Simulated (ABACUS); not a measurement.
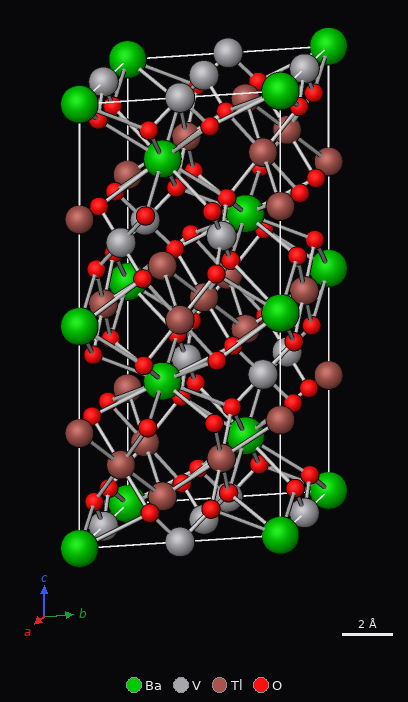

Fig. 1: The structure as given in the input (ball-and-stick view of the cell 3 times as large as that of the calculation, set on its symmetry axes, seen slightly off an axis).

## Geometry relaxation, with input and output: Ba2Tl5V3O12 (part 1 of 4)

The run: geometry relaxation of Ba2Tl5V3O12 (R-3m, 22 atoms in the cell). Method and program: Kohn-Sham DFT of a periodic cell, LDA, PseudoDojo NC SR 0.4.1 LDA standard (ABACUS 3.10.1).

The structure was built on a prototype by a generator; it need not be a known phase. The run did not end well.

The input
```
INPUT_PARAMETERS
suffix              Ba2Tl5V3O12
calculation         cell-relax
basis_type          pw
pseudo_dir          ./
symmetry            1
dft_functional      pz
ecutwfc             84
pseudo_rcut         7
nspin               2
nbands              121
ks_solver           dav
smearing_method     fd
smearing_sigma      0.00367493
scf_thr             1e-08
scf_nmax            100
mixing_type         broyden
mixing_beta         0.4
cal_force           1
cal_stress          1
relax_nmax          60
force_thr_ev        0.005
relax_method        cg
out_stru            1
stress_thr          0.2
press1              200
press2              200
press3              200
kpar                8
```

File STRU
```
ATOMIC_SPECIES
Ba 137.3270 Ba.upf
V 50.9415 V.upf
Tl 204.3800 Tl.upf
O 15.9990 O.upf

LATTICE_CONSTANT
1.8897261246

LATTICE_VECTORS
4.2369800000 2.4462200000 6.1284000000
-4.2369800000 2.4462200000 6.1284000000
0.0000000000 -4.8924400000 6.1284000000

ATOMIC_POSITIONS
Direct

Ba
0.0
2
0.5000000000 0.5000000000 0.5000000000 1 1 1 mag 0
0.0000000000 0.0000000000 0.0000000000 1 1 1 mag 0

V
0.0
3
0.5000000000 0.5000000000 0.0000000000 1 1 1 mag 2
0.0000000000 0.5000000000 0.5000000000 1 1 1 mag 2
0.5000000000 0.0000000000 0.5000000000 1 1 1 mag 2

Tl
0.0
5
0.0000000000 0.0000000000 0.5000000000 1 1 1 mag 0
0.5000000000 0.0000000000 0.0000000000 1 1 1 mag 0
0.0000000000 0.5000000000 0.0000000000 1 1 1 mag 0
0.7404500000 0.7404500000 0.7404500000 1 1 1 mag 0
0.2595500000 0.2595500000 0.2595500000 1 1 1 mag 0

O
0.0
12
0.7165200000 0.0808900000 0.4124200000 1 1 1 mag 0
0.4124200000 0.7165200000 0.0808900000 1 1 1 mag 0
0.0808900000 0.4124200000 0.7165200000 1 1 1 mag 0
0.5875700000 0.9191100000 0.2834800000 1 1 1 mag 0
0.9191100000 0.2834800000 0.5875700000 1 1 1 mag 0
0.2834800000 0.5875700000 0.9191100000 1 1 1 mag 0
0.2834800000 0.9191100000 0.5875700000 1 1 1 mag 0
0.5875700000 0.2834800000 0.9191100000 1 1 1 mag 0
0.9191100000 0.5875700000 0.2834800000 1 1 1 mag 0
0.4124200000 0.0808900000 0.7165200000 1 1 1 mag 0
0.0808900000 0.7165200000 0.4124200000 1 1 1 mag 0
0.7165200000 0.4124200000 0.0808900000 1 1 1 mag 0
```

File KPT
```
K_POINTS
0
Gamma
3 3 3 0 0 0
```

Hardware: 8 threads of Intel Xeon @ 2.90GHz (Ice Lake), 192 GiB of memory available, shared host.

Launch command:
```bash
OMP_NUM_THREADS=1 mpirun -np 8 abacus > log
```

Output
```
ABACUS v3.10.1

               Atomic-orbital Based Ab-initio Computation at UStc

 ------------------------------------------------------------------------------------

 READING GENERAL INFORMATION
                           global_out_dir = OUT.Ba2Tl5V3O12/
                           global_in_card = INPUT
                               pseudo_dir = ./
                              orbital_dir =
                                    DSIZE = 8
                                    GSIZE = 1

 READING UNITCELL INFORMATION
                                    ntype = 4
                  lattice constant (Bohr) = 1.88973
              lattice constant (Angstrom) = 1

 READING ATOM TYPE 1
                               atom label = Ba
                      L=0, number of zeta = 1
                      L=1, number of zeta = 1
                      L=2, number of zeta = 1
             number of atom for this type = 2
               magnetization of element 1 = 0

 READING ATOM TYPE 2
                               atom label = V
                      L=0, number of zeta = 1
                      L=1, number of zeta = 1
                      L=2, number of zeta = 1
             number of atom for this type = 3
               magnetization of element 2 = 2

 READING ATOM TYPE 3
                               atom label = Tl
                      L=0, number of zeta = 1
                      L=1, number of zeta = 1
                      L=2, number of zeta = 1
             number of atom for this type = 5
               magnetization of element 3 = 0

 READING ATOM TYPE 4
                               atom label = O
                      L=0, number of zeta = 1
                      L=1, number of zeta = 1
                      L=2, number of zeta = 1
             number of atom for this type = 12
               magnetization of element 4 = 0

                        TOTAL ATOM NUMBER = 22
DIRECT COORDINATES
    atom                   x                   y                   z     mag                  vx                  vy                  vz
taud_Ba1            0.5000000000        0.5000000000        0.5000000000  0.0000        0.0000000000        0.0000000000        0.0000000000
taud_Ba2            0.0000000000        0.0000000000        0.0000000000  0.0000        0.0000000000        0.0000000000        0.0000000000
taud_V1            0.5000000000        0.5000000000        0.0000000000  2.0000        0.0000000000        0.0000000000        0.0000000000
taud_V2            0.0000000000        0.5000000000        0.5000000000  2.0000        0.0000000000        0.0000000000        0.0000000000
taud_V3            0.5000000000        0.0000000000        0.5000000000  2.0000        0.0000000000        0.0000000000        0.0000000000
taud_Tl1            0.0000000000        0.0000000000        0.5000000000  0.0000        0.0000000000        0.0000000000        0.0000000000
taud_Tl2            0.5000000000        0.0000000000        0.0000000000  0.0000        0.0000000000        0.0000000000        0.0000000000
taud_Tl3            0.0000000000        0.5000000000        0.0000000000  0.0000        0.0000000000        0.0000000000        0.0000000000
taud_Tl4            0.7404500000        0.7404500000        0.7404500000  0.0000        0.0000000000        0.0000000000        0.0000000000
taud_Tl5            0.2595500000        0.2595500000        0.2595500000  0.0000        0.0000000000        0.0000000000        0.0000000000
taud_O1            0.7165200000        0.0808900000        0.4124200000  0.0000        0.0000000000        0.0000000000        0.0000000000
taud_O2            0.4124200000        0.7165200000        0.0808900000  0.0000        0.0000000000        0.0000000000        0.0000000000
taud_O3            0.0808900000        0.4124200000        0.7165200000  0.0000        0.0000000000        0.0000000000        0.0000000000
taud_O4            0.5875700000        0.9191100000        0.2834800000  0.0000        0.0000000000        0.0000000000        0.0000000000
taud_O5            0.9191100000        0.2834800000        0.5875700000  0.0000        0.0000000000        0.0000000000        0.0000000000
taud_O6            0.2834800000        0.5875700000        0.9191100000  0.0000        0.0000000000        0.0000000000        0.0000000000
taud_O7            0.2834800000        0.9191100000        0.5875700000  0.0000        0.0000000000        0.0000000000        0.0000000000
taud_O8            0.5875700000        0.2834800000        0.9191100000  0.0000        0.0000000000        0.0000000000        0.0000000000
taud_O9            0.9191100000        0.5875700000        0.2834800000  0.0000        0.0000000000        0.0000000000        0.0000000000
taud_O10           0.4124200000        0.0808900000        0.7165200000  0.0000        0.0000000000        0.0000000000        0.0000000000
taud_O11           0.0808900000        0.7165200000        0.4124200000  0.0000        0.0000000000        0.0000000000        0.0000000000
taud_O12           0.7165200000        0.4124200000        0.0808900000  0.0000        0.0000000000        0.0000000000        0.0000000000

                          Volume (Bohr^3) = 2571.86
                             Volume (A^3) = 381.109

 Lattice vectors: (Cartesian coordinate: in unit of a_0)
             +4.23698            +2.44622             +6.1284
             -4.23698            +2.44622             +6.1284
                   +0            -4.89244             +6.1284
 Reciprocal vectors: (Cartesian coordinate: in unit of 2 pi/a_0)
            +0.118009          +0.0681323          +0.0543916
            -0.118009          +0.0681323          +0.0543916
                   +0           -0.136265          +0.0543916
 The esolver type has been set to : ksdft_pw

                PAO radial cut off (Bohr) = 7

 Read in pseudopotential file is Ba.upf
                     pseudopotential type = NC
          exchange-correlation functional = SLAPWNOGXNOGC
                 nonlocal core correction = 1
                        valence electrons = 10
                                     lmax = 2
                           number of zeta = 3
                     number of projectors = 6
                           L of projector = 0
                           L of projector = 0
                           L of projector = 1
                           L of projector = 1
                           L of projector = 2
                           L of projector = 2
 XC functional updated to : pz
          exchange-correlation functional = PZ
                PAO radial cut off (Bohr) = 7

 Read in pseudopotential file is V.upf
                     pseudopotential type = NC
          exchange-correlation functional = SLAPWNOGXNOGC
                 nonlocal core correction = 1
                        valence electrons = 13
                                     lmax = 2
                           number of zeta = 4
                     number of projectors = 6
                           L of projector = 0
                           L of projector = 0
                           L of projector = 1
                           L of projector = 1
                           L of projector = 2
                           L of projector = 2
 XC functional updated to : pz
          exchange-correlation functional = PZ
                PAO radial cut off (Bohr) = 7

 Read in pseudopotential file is Tl.upf
                     pseudopotential type = NC
          exchange-correlation functional = SLAPWNOGXNOGC
                 nonlocal core correction = 1
                        valence electrons = 13
                                     lmax = 2
                           number of zeta = 3
                     number of projectors = 6
                           L of projector = 0
                           L of projector = 0
                           L of projector = 1
                           L of projector = 1
                           L of projector = 2
                           L of projector = 2
 XC functional updated to : pz
          exchange-correlation functional = PZ
                PAO radial cut off (Bohr) = 7

 Read in pseudopotential file is O.upf
                     pseudopotential type = NC
          exchange-correlation functional = SLA PW NOGXNOGC
                 nonlocal core correction = 1
                        valence electrons = 6
                                     lmax = 2
                           number of zeta = 2
                     number of projectors = 5
                           L of projector = 0
                           L of projector = 0
                           L of projector = 1
                           L of projector = 1
                           L of projector = 2
 XC functional updated to : pz
          exchange-correlation functional = PZ
     initial pseudo atomic orbital number = 133
 The readin total magnetization is 6

 SETUP THE ELECTRONS NUMBER
            electron number of element Ba = 10
      total electron number of element Ba = 20
             electron number of element V = 13
       total electron number of element V = 39
            electron number of element Tl = 13
      total electron number of element Tl = 65
             electron number of element O = 6
       total electron number of element O = 72
            AUTOSET number of electrons:  = 196
                           occupied bands = 98
                                   NBANDS = 121
                                   NLOCAL = 198

%%%%%%%%%%%%%%%%%%%%%%%%%%%%%%%%%%%%%%%%%%%%%%%%%%%%%%%%%%%%%%%%%%%%%%%%%%%%%%%%%%%%%%%%%%%%%%%%%%%%%%%%%%
 Warning: the number of valence electrons in pseudopotential > 2 for Ba: [Xe] 6s2
 Warning: the number of valence electrons in pseudopotential > 5 for V: [Ar] 3d3 4s2
 Warning: the number of valence electrons in pseudopotential > 3 for Tl: [Xe] 4f14 5d10 6s2 6p1
 Pseudopotentials with additional electrons can yield (more) accurate outcomes, but may be less efficient.
 If you're confident that your chosen pseudopotential is appropriate, you can safely ignore this warning.
%%%%%%%%%%%%%%%%%%%%%%%%%%%%%%%%%%%%%%%%%%%%%%%%%%%%%%%%%%%%%%%%%%%%%%%%%%%%%%%%%%%%%%%%%%%%%%%%%%%%%%%%%%

 SETUP THE PLANE WAVE BASIS
 energy cutoff for charge/potential (unit:Ry) = 336
            fft grid for charge/potential = [ 90, 90, 90 ]
                        fft grid division = [ 1, 1, 1 ]
        big fft grid for charge/potential = [ 90, 90, 90 ]
                                     nbxx = 729000
                                     nrxx = 729000

 SETUP PLANE WAVES FOR CHARGE/POTENTIAL
                    number of plane waves = 267487
                         number of sticks = 5339

 PARALLEL PW FOR CHARGE/POTENTIAL
     PROC   COLUMNS(POT)             PW
        1           5339         267487
 --------------- sum -------------------
        1           5339         267487
                            number of |g| = 57211
                                  max |g| = 30.3931
                                  min |g| = 0

----------- Double Check Mixing Parameters Begin ------------
mixing_type: broyden
mixing_beta: 0.4
mixing_gg0: 1
mixing_gg0_min: 0.1
mixing_beta_mag: 1.6
mixing_gg0_mag: 0
mixing_ndim: 8
----------- Double Check Mixing Parameters End ------------

 LATTICE VECTORS: (CARTESIAN COORDINATE: IN UNIT OF A0)
             +4.23698            +2.44622             +6.1284
             -4.23698            +2.44622             +6.1284
                   +0            -4.89244             +6.1284
                       right hand lattice = 1
                                   NORM_A = 7.84177
                                   NORM_B = 7.84177
                                   NORM_C = 7.84176
                           ALPHA (DEGREE) = 65.4094
                           BETA  (DEGREE) = 65.4094
                           GAMMA (DEGREE) = 65.4094

 The lattice vectors have been changed (STRU_SIMPLE.cif)

(for optimal symmetric configuration:)
                             BRAVAIS TYPE = 13
                     BRAVAIS LATTICE NAME = 13. Monoclinic A (base-center)
                                    ibrav = 13
                                    IBRAV = 13
                                  BRAVAIS = BASE CENTERED MONOLINIC CELL
                       LATTICE CONSTANT A = 49.2707
                                B/A RATIO = 0.171988
                                C/A RATIO = 0.629788
                                COS(BETA) = -0.998268
Original cell was already a primitive cell.
                        ROTATION MATRICES = 4
              PURE POINT GROUP OPERATIONS = 2
                   SPACE GROUP OPERATIONS = 2
                                       C2 = 0
                                       C3 = 0
                                       C4 = 0
                                       C6 = 0
                                       S1 = 1
                                       S3 = 0
                                       S4 = 0
                                       S6 = 0
                              POINT GROUP = C_1h
                                       C2 = 0
                                       C3 = 0
                                       C4 = 0
                                       C6 = 0
                                       S1 = 1
                                       S3 = 0
                                       S4 = 0
                                       S6 = 0
               POINT GROUP IN SPACE GROUP = C_1h
```

The LDA cell relaxation behind this (22 atoms in its input) was stopped at its time limit after 34 min of wall time on 8 MPI ranks of Intel Xeon Platinum 8375C (Ice Lake). The machine was shared, so the time is rough.
